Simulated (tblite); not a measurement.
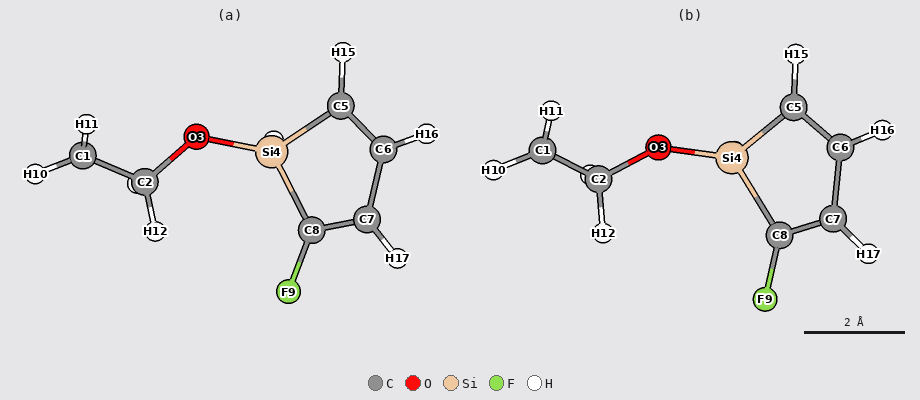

The structure of C6H8FOSi (multiplicity 2) before (left) and after (right) a relaxation, at one scale.

A ball-and-stick model, seen face on.

Level of theory: GFN2-xTB geometry optimisation, gas phase (tblite). 

Q: What changed between the two?

A: The F atom moves most after the best rigid fit: 0.37 Å. By element the largest moves are F 0.37 Å, H 0.34 Å, O 0.22 Å, C 0.19 Å, Si 0.12 Å. Some distances before and after: C–Si 1.853 → 1.907 Å, O–Si 1.661 → 1.613 Å, H–Si 1.494 → 1.464 Å, C–C 1.491 → 1.467 Å. Among the angles between lasting bonds that change: C–O–Si 118.0° → 129.6°, Si–C–H 122.1° → 128.2°, C–C–H 127.3° → 122.0°. Among other motions, torsion angles change about C–C by about 20°. Over 93 geometry steps the energy falls by 0.229 eV.

Cost: the GFN2-xTB geometry optimisation behind this (17 atoms in its input) took 0.78 s of wall time on one thread of Arm Neoverse V1, with a peak memory of 0.18 GiB. The host was shared, so the time is rough.
